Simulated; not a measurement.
**How fast states decay through Y2CuAgO4**

Aim: relax a made-up compound, Y2CuAgO4, and see how good a tunnel barrier it would be. It is built by putting Ag for part of the Cu in the YCuO2 structure of space group P6_3/mmc, with the volume rescaled by atomic radii. The parent structure comes from the Materials Project.

Method: LDA DFT, plane waves, PAW files, in the first sound run; inputs show where later runs differ.

The structure was built from a prototype and need not be the compound's stable phase.

## 1. Set-up

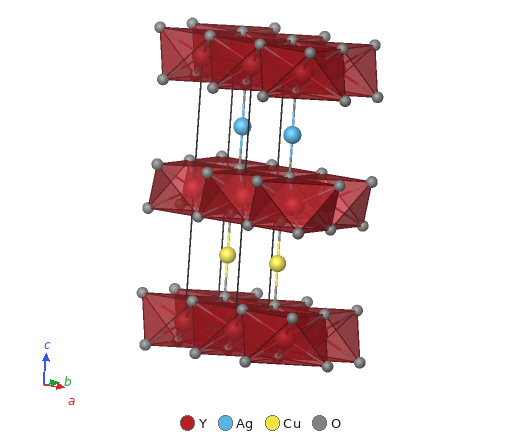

The starting structure, seen slightly off an axis (yttrium red, silver blue, copper yellow, oxygen grey). 2×1×1 cells are drawn. Some periodic images of atoms are drawn too.

Coordinates:

```
Y Ag Cu O
1.0
     3.56267    0.00000    0.00000
    -1.78134    3.08537    0.00000
     0.00000    0.00000   11.43823
Y Ag Cu O
2 1 1 4
Direct
  0.00000 0.00000 0.00000
  0.00000 0.00000 0.50000
  0.66667 0.33333 0.75000
  0.33333 0.66667 0.25000
  0.33333 0.66667 0.40969
  0.66667 0.33333 0.90969
  0.33333 0.66667 0.09031
  0.66667 0.33333 0.59031
```

## 2. Cell and atoms at rest

The substituted atoms don't fit the parent's cell, so cell and atoms relax together. A small smearing keeps the run stable in case the gap closes on the way.

input.yaml

```yaml
crystal:
  lattice:
    - [3.56267357, 0.0, 0.0]
    - [-1.781336785, 3.085365817, 0.0]
    - [0.0, 0.0, 11.4382343653]
  atoms:
    - { symbol: "Y", position: [0.0, 0.0, 0.0] }
    - { symbol: "Y", position: [0.0, 0.0, 0.5] }
    - { symbol: Ag, position: [0.6666666667, 0.3333333333, 0.75] }
    - { symbol: Cu, position: [0.3333333333, 0.6666666667, 0.25] }
    - { symbol: O, position: [0.3333333333, 0.6666666667, 0.4096937] }
    - { symbol: O, position: [0.6666666667, 0.3333333333, 0.9096937] }
    - { symbol: O, position: [0.3333333333, 0.6666666667, 0.0903063] }
    - { symbol: O, position: [0.6666666667, 0.3333333333, 0.5903063] }
kpoints:
  mp_grid: { grid: [8, 8, 2] }
scf:
  occupations: { method: gaussian, width: 0.03 }
hamiltonian:
  xc: lda
output:
  forces: true
  stress: true
relax:
  f_tol: 0.02
  max_steps: 60
  cell: {}
```

Launch:

```console
> dft run input.yaml --threads 2 --pin off --max-ram 4096MiB --backend cpu --events-out ev --progress --plain --runs-dir out
```

Numbers of over 12 decimals in the logs are rounded to 6 here.

The program printed:

```text
Engine: dft, x86_64-unknown-linux-gnu
Pseudopotentials: kind: paw
Pseudopotential: Y, paw, valence charge 11, recommended cutoff 420 eV (normal), Y.paw
Pseudopotential: Ag, paw, valence charge 19, recommended cutoff 420 eV (normal), Ag.paw
Pseudopotential: Cu, paw, valence charge 19, recommended cutoff 420 eV (normal), Cu.paw
Pseudopotential: O, paw, valence charge 6, recommended cutoff 420 eV (normal), O.paw
Functional definition: SPW92
  exchange = slater_x
  correlation = pw_c
Crystal: 8 atoms, lattice volume = 125.731 Å³
Basis set: ecut = 420 eV, 2433 PW (Γ)
Bands: 51, of which v1, the nominal top of the filled ones, is band 42 counted from 1 (41 counted from 0)
Symmetry: 12 space group operations
Space group: P-6m2 (ITA 187), of the structure as read, at distance tolerance 5.0e-5 Å
k-points: 20 of 128 (time reversal used)
Non-local potential: Y, projectors of the file, l = 0: 3, l = 1: 2, l = 2: 2, l = 3: 1
Non-local potential: Ag, projectors of the file, l = 0: 3, l = 1: 2, l = 2: 2, l = 3: 1
Non-local potential: Cu, projectors of the file, l = 0: 3, l = 1: 2, l = 2: 3, l = 3: 1
Non-local potential: O, projectors of the file, l = 0: 2, l = 1: 2, l = 2: 1
PAW form: soft (Blöchl's): semilocal exchange-correlation on the pseudo side does not see the compensation charge
PAW frozen core: Y, regenerated for the run's functional, and the local potential with it (the file was generated under x = pbe(κ = 0.804, μ = 0.219515), c = pbe(β = 0.066725))
PAW frozen core: Ag, regenerated for the run's functional, and the local potential with it (the file was generated under x = pbe(κ = 0.804, μ = 0.219515), c = pbe(β = 0.066725))
PAW frozen core: Cu, regenerated for the run's functional, and the local potential with it (the file was generated under x = pbe(κ = 0.804, μ = 0.219515), c = pbe(β = 0.066725))
PAW frozen core: O, regenerated for the run's functional, and the local potential with it (the file was generated under x = pbe(κ = 0.804, μ = 0.219515), c = pbe(β = 0.066725))
PAW one-centre angular grid: Y, 590 points (default); XC on 64 Gauss nodes
PAW one-centre angular grid: Ag, 590 points (default); XC on 64 Gauss nodes
PAW one-centre angular grid: Cu, 590 points (default); XC on 64 Gauss nodes
PAW one-centre angular grid: O, 110 points (default); XC on 64 Gauss nodes
Initial density: superposition of atomic densities (neutral atoms: chi_scale 0, normalization atom), corrected by the library's trained network
Initial wavefunctions: pseudopotential atomic-orbital guess
Functional: x = slater, c = lda
SCF iter   1: F=—  HF=-23734.215001 eV  |F-HF|=—  |Δ(HF+E_count)|=         —  Δρ=1.73e-2  dr2=3.43e-1  ethr=1.77e-3  ⟨swp⟩=6.4  Hψ=3706  notcnv=0
preconditioner: auto → Resta (q_TF=auto, 2.551 Å⁻¹)  ε∞=5.3  [insulator: Δε(μ)=2.537 eV  Ē_g=12.713 eV  σ=0.030 eV  W_gap=1.00  n_scr=38 (ndim 8)  ℏωp=26.5 eV  f_vac=0.034  D(μ)=0.00/eV (n_scr^D=0)  ε∞_Penn≈5.3]
SCF iter   2: F=—  HF=-23734.144492 eV  |F-HF|=—  |Δ(HF+E_count)|=   7.05e-2  Δρ=7.19e-3  dr2=3.81e-2  ethr=4.08e-4  ⟨swp⟩=2.4  Hψ=1770  notcnv=0  defer=45
SCF iter   3: F=—  HF=-23734.137798 eV  |F-HF|=—  |Δ(HF+E_count)|=   6.69e-3  Δρ=5.29e-3  dr2=1.92e-2  ethr=4.53e-5  ⟨swp⟩=2.0  Hψ=1951  notcnv=0  defer=45
SCF iter   4: F=—  HF=-23734.134104 eV  |F-HF|=—  |Δ(HF+E_count)|=   3.69e-3  Δρ=1.81e-3  dr2=2.93e-3  ethr=2.28e-5  ⟨swp⟩=2.0  Hψ=1430  notcnv=0  defer=41
SCF iter   5: F=—  HF=-23734.133392 eV  |F-HF|=—  |Δ(HF+E_count)|=   7.12e-4  Δρ=5.07e-4  dr2=3.46e-4  ethr=3.49e-6  ⟨swp⟩=2.1  Hψ=1198  notcnv=0  defer=41
SCF iter   6: F=—  HF=-23734.133315 eV  |F-HF|=—  |Δ(HF+E_count)|=   7.62e-5  Δρ=1.48e-4  dr2=3.20e-5  ethr=4.12e-7  ⟨swp⟩=2.0  Hψ=1290  notcnv=0  defer=41
SCF iter   7: F=—  HF=-23734.133346 eV  |F-HF|=—  |Δ(HF+E_count)|=   3.08e-5  Δρ=2.57e-5  dr2=1.00e-6  ethr=3.81e-8  ⟨swp⟩=2.0  Hψ=1299  notcnv=0  defer=41
SCF iter   8: F=—  HF=-23734.133346 eV  |F-HF|=—  |Δ(HF+E_count)|=   1.49e-7  Δρ=1.94e-5  dr2=3.98e-7  ethr=1.19e-9  ⟨swp⟩=2.0  Hψ=1468  notcnv=0  defer=41
SCF iter   9: F=-23734.133346 eV  HF=-23734.133346 eV  |F-HF|=4.12e-8  |Δ(HF+E_count)|=   5.32e-8  Δρ=7.93e-6  dr2=6.41e-8  ethr=1.19e-10  ⟨swp⟩=3.0  Hψ=3676  notcnv=0
SCF 1 converged in 9 iterations: F = -23734.133346 eV  dr2 = 6.41e-8
  greatest PAW one-centre occupation: 1.002 electrons in one spin orbital (limit 2), on the Ag atom at site 2 (counted from 0), in its partial waves of l = 0
relax step   1: F+E_penalty+E_count = -23734.13334634 eV  Δ(F+E_penalty+E_count) = +0.000e0 eV  max|allowed force component| = 4.329e0 eV/Å  Δτ_max = 0.0000 Å  P = -1.571 GPa  Ω = 125.731 Å³  (9 SCF iters, dr2 threshold 1.00e-7 eV, accepted)
Crystal: 8 atoms, lattice volume = 117.269 Å³
Basis set: ecut = 420 eV, 2295 PW (Γ)
Initial density: handed on by an earlier stage of this run
Initial wavefunctions: those handed on with the density
iter 1 solved again at ethr=3.35e-4 eV; its pass at ethr=3.10e-3 eV (dr2=2.82e-1 eV) is discarded
SCF iter   1: F=—  HF=-23734.850751 eV  |F-HF|=—  |Δ(HF+E_count)|=         —  Δρ=1.67e-2  dr2=2.88e-1  ethr=3.35e-4  ⟨swp⟩=2.1  Hψ=4507  notcnv=0
preconditioner: auto → Resta (q_TF=auto, 2.581 Å⁻¹)  ε∞=5.4  [insulator: Δε(μ)=2.481 eV  Ē_g=13.071 eV  σ=0.030 eV  W_gap=1.00  n_scr=38 (ndim 8)  ℏωp=27.4 eV  f_vac=0.013  D(μ)=0.00/eV (n_scr^D=0)  ε∞_Penn≈5.4]
SCF iter   2: F=—  HF=-23734.814502 eV  |F-HF|=—  |Δ(HF+E_count)|=   3.62e-2  Δρ=1.24e-2  dr2=1.06e-1  ethr=3.35e-4  ⟨swp⟩=2.9  Hψ=1936  notcnv=0
SCF iter   3: F=—  HF=-23734.790826 eV  |F-HF|=—  |Δ(HF+E_count)|=   2.37e-2  Δρ=5.38e-3  dr2=3.55e-2  ethr=1.26e-4  ⟨swp⟩=2.5  Hψ=2166  notcnv=0  defer=42
SCF iter   4: F=—  HF=-23734.783439 eV  |F-HF|=—  |Δ(HF+E_count)|=   7.39e-3  Δρ=2.14e-3  dr2=6.18e-3  ethr=4.22e-5  ⟨swp⟩=2.0  Hψ=1332  notcnv=0  defer=45
SCF iter   5: F=—  HF=-23734.781928 eV  |F-HF|=—  |Δ(HF+E_count)|=   1.51e-3  Δρ=8.09e-4  dr2=7.79e-4  ethr=7.36e-6  ⟨swp⟩=2.1  Hψ=1559  notcnv=0  defer=42
SCF iter   6: F=—  HF=-23734.781814 eV  |F-HF|=—  |Δ(HF+E_count)|=   1.14e-4  Δρ=1.27e-4  dr2=3.14e-5  ethr=9.28e-7  ⟨swp⟩=2.0  Hψ=1269  notcnv=0  defer=42
SCF iter   7: F=—  HF=-23734.781817 eV  |F-HF|=—  |Δ(HF+E_count)|=   2.84e-6  Δρ=1.44e-4  dr2=1.68e-5  ethr=3.74e-8  ⟨swp⟩=2.0  Hψ=1418  notcnv=0  defer=42
SCF iter   8: F=—  HF=-23734.781815 eV  |F-HF|=—  |Δ(HF+E_count)|=   2.66e-6  Δρ=4.99e-5  dr2=2.15e-6  ethr=1.99e-8  ⟨swp⟩=2.0  Hψ=1641  notcnv=0  defer=42
SCF iter   9: F=-23734.781814 eV  HF=-23734.781814 eV  |F-HF|=1.94e-8  |Δ(HF+E_count)|=   4.50e-7  Δρ=1.15e-5  dr2=9.86e-8  ethr=9.52e-10  ⟨swp⟩=4.0  Hψ=3281  notcnv=0
[...]
Basis set: ecut = 420 eV, 2373 PW (Γ)
iter 1 solved again at ethr=9.35e-5 eV; its pass at ethr=3.10e-3 eV (dr2=7.86e-2 eV) is discarded
SCF iter   1: F=—  HF=-23734.944136 eV  |F-HF|=—  |Δ(HF+E_count)|=         —  Δρ=7.95e-3  dr2=7.91e-2  ethr=9.35e-5  ⟨swp⟩=2.0  Hψ=4465  notcnv=0
preconditioner: auto → Resta (q_TF=auto, 2.566 Å⁻¹)  ε∞=5.3  [insulator: Δε(μ)=2.745 eV  Ē_g=12.964 eV  σ=0.030 eV  W_gap=1.00  n_scr=38 (ndim 8)  ℏωp=27.0 eV  f_vac=0.028  D(μ)=0.00/eV (n_scr^D=0)  ε∞_Penn≈5.3]
SCF iter   2: F=—  HF=-23734.928269 eV  |F-HF|=—  |Δ(HF+E_count)|=   1.59e-2  Δρ=3.76e-3  dr2=1.25e-2  ethr=9.35e-5  ⟨swp⟩=2.2  Hψ=1675  notcnv=0
SCF iter   3: F=—  HF=-23734.926187 eV  |F-HF|=—  |Δ(HF+E_count)|=   2.08e-3  Δρ=2.46e-3  dr2=6.95e-3  ethr=1.49e-5  ⟨swp⟩=2.0  Hψ=2085  notcnv=0  defer=8
SCF iter   4: F=—  HF=-23734.924887 eV  |F-HF|=—  |Δ(HF+E_count)|=   1.30e-3  Δρ=1.28e-3  dr2=1.76e-3  ethr=8.28e-6  ⟨swp⟩=2.0  Hψ=1659  notcnv=0  defer=17
SCF iter   5: F=—  HF=-23734.924485 eV  |F-HF|=—  |Δ(HF+E_count)|=   4.02e-4  Δρ=4.26e-4  dr2=2.32e-4  ethr=2.10e-6  ⟨swp⟩=2.0  Hψ=1344  notcnv=0  defer=17
SCF iter   6: F=—  HF=-23734.924445 eV  |F-HF|=—  |Δ(HF+E_count)|=   3.97e-5  Δρ=1.35e-4  dr2=2.39e-5  ethr=2.76e-7  ⟨swp⟩=2.0  Hψ=1333  notcnv=0  defer=17
SCF iter   7: F=—  HF=-23734.924441 eV  |F-HF|=—  |Δ(HF+E_count)|=   3.90e-6  Δρ=4.52e-5  dr2=1.84e-6  ethr=2.85e-8  ⟨swp⟩=2.0  Hψ=1396  notcnv=0  defer=17
SCF iter   8: F=—  HF=-23734.924442 eV  |F-HF|=—  |Δ(HF+E_count)|=   6.22e-7  Δρ=3.82e-5  dr2=1.16e-6  ethr=9.52e-10  ⟨swp⟩=4.0  Hψ=3559  notcnv=0
SCF iter   9: F=-23734.924442 eV  HF=-23734.924442 eV  |F-HF|=4.94e-9  |Δ(HF+E_count)|=   2.59e-7  Δρ=4.81e-6  dr2=2.36e-8  ethr=9.52e-10  ⟨swp⟩=4.0  Hψ=3245  notcnv=0
SCF 3 converged in 9 iterations: F = -23734.924442 eV  dr2 = 2.36e-8
relax step   3: F+E_penalty+E_count = -23734.92444173 eV  Δ(F+E_penalty+E_count) = -1.426e-1 eV  max|allowed force component| = 4.025e-1 eV/Å  Δτ_max = 0.0426 Å  P = -0.177 GPa  Ω = 121.455 Å³  energy of the carried Pulay correction = +1.418e-2 eV  (9 SCF iters, dr2 threshold 8.00e-7 eV, accepted)
[...]
relax step   4: F+E_penalty+E_count = -23734.93777242 eV  Δ(F+E_penalty+E_count) = -1.333e-2 eV  max|allowed force component| = 2.418e-2 eV/Å  Δτ_max = 0.0218 Å  P = -0.045 GPa  Ω = 121.363 Å³  energy of the carried Pulay correction = +1.449e-2 eV  (7 SCF iters, dr2 threshold 8.00e-7 eV, accepted)
[...]
relax step   5: F+E_penalty+E_count = -23734.93809136 eV  Δ(F+E_penalty+E_count) = -3.189e-4 eV  max|allowed force component| = 1.830e-3 eV/Å  Δτ_max = 0.0018 Å  P = -0.009 GPa  Ω = 121.308 Å³  energy of the carried Pulay correction = +1.467e-2 eV  (6 SCF iters, dr2 threshold 4.56e-8 eV, accepted)
[...]
relax step   6: F+E_penalty+E_count = -23734.92727079 eV  Δ(F+E_penalty+E_count) = +1.082e-2 eV  max|allowed force component| = 1.207e-3 eV/Å  Δτ_max = 0.0000 Å  P = -0.159 GPa  Ω = 121.308 Å³  stress off target by 2.16e-1 GPa  SCF on the basis re-selected at this cell (its energy is not comparable with the rows above)  (8 SCF iters)
[...]
relax step   7: F+E_penalty+E_count = -23734.92800911 eV  Δ(F+E_penalty+E_count) = -7.383e-4 eV  max|allowed force component| = 2.872e-3 eV/Å  Δτ_max = 0.0011 Å  P = -0.008 GPa  Ω = 121.142 Å³  energy of the carried Pulay correction = +5.906e-4 eV  (6 SCF iters, dr2 threshold 1.17e-7 eV, accepted)
iter 1 solved again at ethr=5.40e-8 eV; its pass at ethr=3.10e-3 eV (dr2=4.53e-5 eV) is discarded
SCF iter   1: F=—  HF=-23734.927793 eV  |F-HF|=—  |Δ(HF+E_count)|=         —  Δρ=7.26e-6  dr2=2.13e-8  ethr=5.40e-8  ⟨swp⟩=3.1  Hψ=6569  notcnv=0
preconditioner: auto → Resta (q_TF=auto, 2.567 Å⁻¹)  ε∞=5.3  [insulator: Δε(μ)=2.555 eV  Ē_g=12.946 eV  σ=0.030 eV  W_gap=1.00  n_scr=38 (ndim 8)  ℏωp=27.0 eV  f_vac=0.022  D(μ)=0.00/eV (n_scr^D=0)  ε∞_Penn≈5.3]
SCF iter   2: F=—  HF=-23734.927808 eV  |F-HF|=—  |Δ(HF+E_count)|=   1.49e-5  Δρ=3.63e-6  dr2=6.31e-9  ethr=2.53e-11  ⟨swp⟩=2.9  Hψ=1871  notcnv=0
SCF iter   3: F=—  HF=-23734.927808 eV  |F-HF|=—  |Δ(HF+E_count)|=   1.09e-9  Δρ=1.34e-6  dr2=1.66e-9  ethr=7.52e-12  ⟨swp⟩=2.0  Hψ=1383  notcnv=0
SCF iter   4: F=—  HF=-23734.927808 eV  |F-HF|=—  |Δ(HF+E_count)|=  6.55e-11  Δρ=8.73e-7  dr2=5.44e-10  ethr=1.98e-12  ⟨swp⟩=2.0  Hψ=1492  notcnv=0
SCF iter   5: F=—  HF=-23734.927808 eV  |F-HF|=—  |Δ(HF+E_count)|=  9.82e-11  Δρ=3.86e-7  dr2=9.89e-11  ethr=1.00e-12  ⟨swp⟩=2.0  Hψ=1820  notcnv=0
SCF iter   6: F=-23734.927808 eV  HF=-23734.927808 eV  |F-HF|=2.18e-11  |Δ(HF+E_count)|=  3.64e-12  Δρ=1.42e-7  dr2=1.62e-11  ethr=1.00e-12  ⟨swp⟩=3.7  Hψ=2834  notcnv=0
SCF 8 converged in 6 iterations: F = -23734.927808 eV  dr2 = 1.62e-11
relax step   8: F+E_penalty+E_count = -23734.92780806 eV  Δ(F+E_penalty+E_count) = +2.011e-4 eV  max|allowed force component| = 2.838e-3 eV/Å  Δτ_max = 0.0000 Å  P = -0.012 GPa  Ω = 121.142 Å³  stress off target by 1.73e-2 GPa  SCF on the basis re-selected at this cell (its energy is not comparable with the rows above)  (6 SCF iters)
basis re-selected at this cell: Δ(F+E_penalty+E_count) = +2.011e-4 eV, ΔP = -0.004 GPa vs the last step (what re-selecting the basis moved, of the pressure what is left beyond the Pulay correction that the steps carried, after the strain that the cell walked since its last selection, with what the two solves' SCF thresholds leave and, on support functions, any second-order correction that the steps lacked; it is no m [...]
SCF converged after 6 iterations
Free energy (F): -23734.927808 eV
Harris-Foulkes:  -23734.927808 eV  (|F-HF|=2.18e-11)
Internal energy: -23734.927808 eV  (E = F + TS)
E sigma→0 (E₀):  -23734.927808 eV
Fermi energy:    10.403699 eV
--- Per-component energies (eV) ---
  E_band       = -1032.347484
  E_kinetic    = 2143.121932
  E_local      = -10975.255408  (includes V_loc(G=0)·N_el)
  E_nonlocal   = 792.699792
  E_hartree    = 4630.085555
  E_xc         = -908.247586
  E_vxc        = -1122.854532  (∫ρ·V_xc dr)
  E_paw        = -11403.915912  (= ΣΔE_a)
  E_vpaw       = -1130.240815  (= ΣTr[D̂ρ^β])
  E_aug_tail   = 0.010499  (compensation charges beyond the density's cutoff)
  E_ewald      = -8015.648005
  E_core_change = 2.221325  (= ΣΔE_core)
  E_smearing   = -0.000000  (= −TS)
  E_closure    = 0.000000  (closes the sum)
  Σ components = -23734.927808   (vs F -23734.927808, Δ=0.00e0)
--- Forces (eV/Å), atoms counted from 1 ---
  atom   1  Y      0.00000000     0.00000000    -0.00109562
  atom   2  Y      0.00000000     0.00000000     0.00109562
  atom   3  Ag     0.00000000     0.00000000     0.00000000
  atom   4  Cu    -0.00000000    -0.00000000    -0.00000000
  atom   5  O      0.00000000     0.00000000    -0.00174763
  atom   6  O     -0.00000000    -0.00000000     0.00283779
  atom   7  O      0.00000000     0.00000000     0.00174763
  atom   8  O     -0.00000000    -0.00000000    -0.00283779
  max |Σ_I F_I| component: 2.66e-17 eV/Å
--- Stress (GPa, compression-positive) ---
       -0.017312      -0.000000      -0.000000
       -0.000000      -0.017312       0.000000
       -0.000000       0.000000      -0.002575
  P = ⅓ Tr σ = -0.0124 GPa (-0.124 kbar)
--- Relaxed structure (6 steps of the walk, 6 accepted, 2 SCFs on fresh bases) ---
  F+E_penalty+E_count = -23734.92780806 eV   max|allowed force component| = 2.838e-3 eV/Å   (the final SCF, on the basis selected at the relaxed cell)
  cell:  # Å, volume = 121.1420 Å³
    - [3.470294585317, 0.0, 0.0]
    - [-1.735147, 3.005363, 0.0]
    - [0.0, 0.0, 11.615330]
  atoms:
    - { symbol: Y, position: [0, 0, 0.00978283] }
    - { symbol: Y, position: [0, 0, 0.490217] }
    - { symbol: Ag, position: [0.666667, 0.333333, 0.750000] }
    - { symbol: Cu, position: [0.333333, 0.666667, 0.250000] }
    - { symbol: O, position: [0.333333, 0.666667, 0.402966] }
    - { symbol: O, position: [0.666667, 0.333333, 0.922597] }
    - { symbol: O, position: [0.333333, 0.666667, 0.097034] }
    - { symbol: O, position: [0.666667, 0.333333, 0.577403] }
```

Run time: 43 s. Hardware: 2 threads of Intel Xeon Platinum 8375C at 2.90GHz (Ice Lake), shared host; peak memory 0.5 GiB.

Relaxation path:

| step | energy less that of the first step (eV) | largest force component (eV/Å) | pressure (GPa) | volume (Å³) |
| --- | --- | --- | --- | --- |
| 1 | 0.0000 | 4.3286 | -1.57 | 125.73 |
| 2 | -0.6485 | 1.0634 | 5.46 | 117.27 |
| 3 | -0.7911 | 0.4025 | -0.18 | 121.46 |
| 4 | -0.8044 | 0.0242 | -0.05 | 121.36 |
| 5 | -0.8047 | 0.0018 | -0.01 | 121.31 |
| 6* | -0.7939 | 0.0012 | -0.16 | 121.31 |
| 7 | -0.7947 | 0.0029 | -0.01 | 121.14 |
| 8* | -0.7945 | 0.0028 | -0.01 | 121.14 |

Relaxation steps marked * repeat the geometry before them on a plane-wave basis chosen anew for their cell, so energy and pressure can jump there.

Forces are held to the 12 operations that the run works with; a distortion that breaks them can't arise in this run.

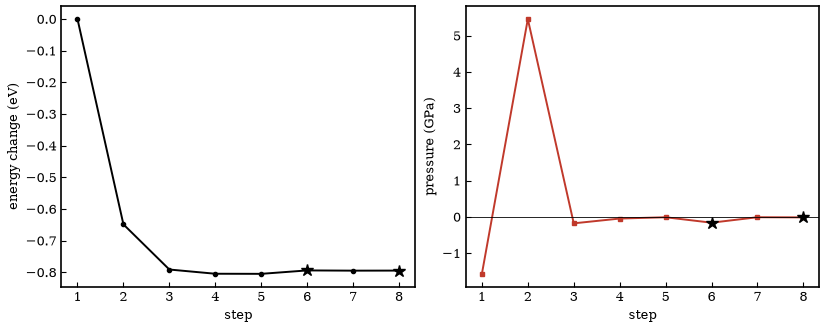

Energy and pressure along the relaxation. Stars mark steps on a basis chosen anew.

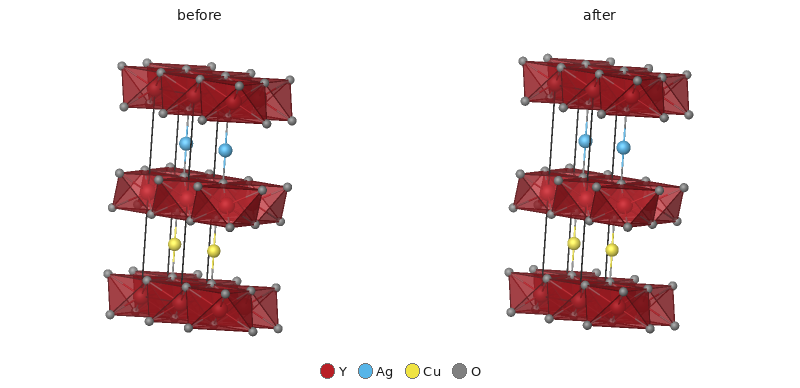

Before and after, at one scale.

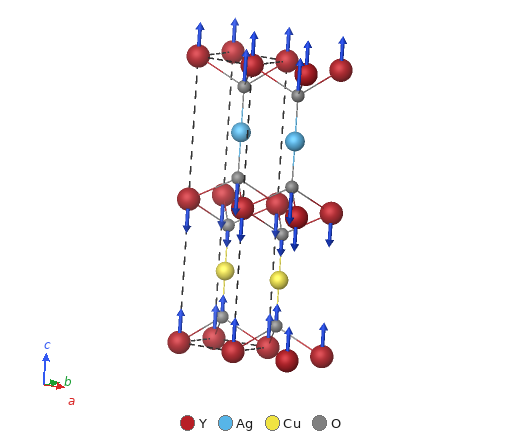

Displacements in the relaxation, exaggerated, measured against the changing cell; the longest in the cell stands for 0.15 Å. Bonds to atoms that aren't drawn are left out. 2×1×1 cells are drawn. Some periodic images of atoms are drawn too.

| conventional cell, symmetrised | before | after | change |
| --- | --- | --- | --- |
| a (Å) | 3.563 | 3.470 | -2.6 % |
| b (Å) | 3.563 | 3.470 | -2.6 % |
| c (Å) | 11.438 | 11.615 | +1.5 % |
| volume (Å³/atom) | 15.72 | 15.14 | -3.6 % |

The atoms that moved most (Å, as changes of fractional coordinates times the final cell):

| atom | dx | dy | dz | length |
| --- | --- | --- | --- | --- |
| O6 | 0.000 | 0.000 | 0.150 | 0.150 |
| O8 | 0.000 | 0.000 | -0.150 | 0.150 |
| Y1 | 0.000 | 0.000 | 0.114 | 0.114 |
| Y2 | 0.000 | 0.000 | -0.114 | 0.114 |
| O7 | 0.000 | 0.000 | 0.078 | 0.078 |
| O5 | 0.000 | 0.000 | -0.078 | 0.078 |

The relaxed structure:

```cif
data_structure
_symmetry_space_group_name_H-M 'P 1'
_symmetry_Int_Tables_number 1
_cell_length_a 3.4703
_cell_length_b 3.4703
_cell_length_c 11.6153
_cell_angle_alpha 90.000
_cell_angle_beta 90.000
_cell_angle_gamma 120.000
_cell_volume 121.14
loop_
_atom_site_label
_atom_site_type_symbol
_atom_site_fract_x
_atom_site_fract_y
_atom_site_fract_z
_atom_site_occupancy
Y1 Y 0.00000 0.00000 0.00978 1
Y2 Y 0.00000 0.00000 0.49022 1
Ag3 Ag 0.66667 0.33333 0.75000 1
Cu4 Cu 0.33333 0.66667 0.25000 1
O5 O 0.33333 0.66667 0.40297 1
O6 O 0.66667 0.33333 0.92260 1
O7 O 0.33333 0.66667 0.09703 1
O8 O 0.66667 0.33333 0.57740 1
```

This step gave:

* free energy: -23734.9278 eV
* Fermi energy: 10.40 eV
* pressure: -0.01240 GPa

The largest force component on a free atom ends at 0.0028 eV/Å.

(Continued in part 2 of 4.)

[Logs are printed without paths, hosts, clocks, repeated set-up lines and the standing remarks that a program may print on its own settings, such as how far it seeks lower states.]

[Hosts, paths, dates, database ids (printed as entryN), source tags and the programs' standing remarks are cut or masked in the printed files.]
